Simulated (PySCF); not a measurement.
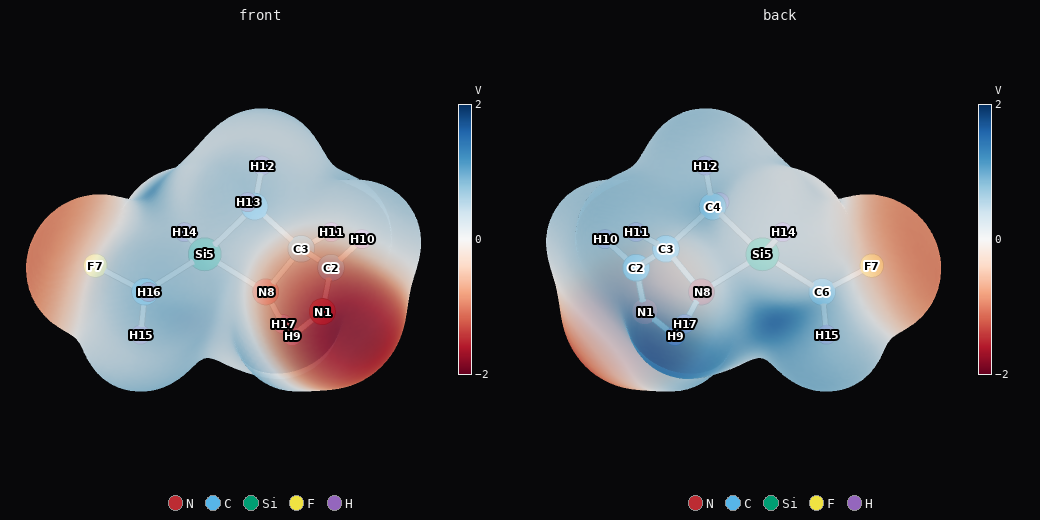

Figure 1: C$_{4}$H$_{9}$FN$_{2}$Si. The electrostatic potential painted on the density surface at 0.001 e/bohr³, seen from the front and from behind; red is negative and blue positive.

Geometry: GFN2-xTB.

These are results of CAM-B3LYP/def2-SVPD, SCF density, gas phase (PySCF 2.14.0), not measurements.

The calculation's input:

```
{"job": {"kind": "uv", "xc": "CAM-B3LYP", "basis": "def2-SVPD", "nstates": 8, "ntriplets": 3}, "charge": 0, "multiplicity": 1}
N     -2.245986     1.490497    -0.295406
C     -2.218568     0.249884    -0.465520
C     -1.017762    -0.590754    -0.788996
C     -0.422919    -1.258678     0.469820
Si     1.256127    -0.479887    -0.009427
C      2.079519     0.854024     1.086865
F      3.129270     0.292106     1.785267
N      0.152739     0.207446    -1.135815
H     -1.333372     1.933512    -0.423012
H     -3.148779    -0.295484    -0.332769
H     -1.272254    -1.326445    -1.561051
H     -0.485336    -2.340690     0.450320
H     -0.891541    -0.902252     1.383189
H      2.279231    -1.429356    -0.457154
H      2.509963     1.660051     0.488542
H      1.411844     1.293362     1.831302
H      0.210826     0.654694    -2.036066
```

Command:

```sh
OMP_NUM_THREADS=1 python probes_run.py task.json out
```

Question: Which sites attract a positive test charge, and which a negative one?

Answer: A positive charge is drawn to the negative regions and a negative charge to the positive ones. The most negative region (about −1.7 V) lies over N1, the most positive (about +1.5 V) over Si5 and H17. N1 is a likely acceptor of a hydrogen bond.

Question: What dipole moment does the calculation give?

Answer: Its dipole moment is 2.28 D.

Timing: the TDDFT CAM-B3LYP/def2-SVPD run behind this (17 atoms in its input) took 2.6 min on one thread of Intel Xeon at 2.5 GHz, with a peak memory of 1.1 GiB. The host was shared, so the time is rough.
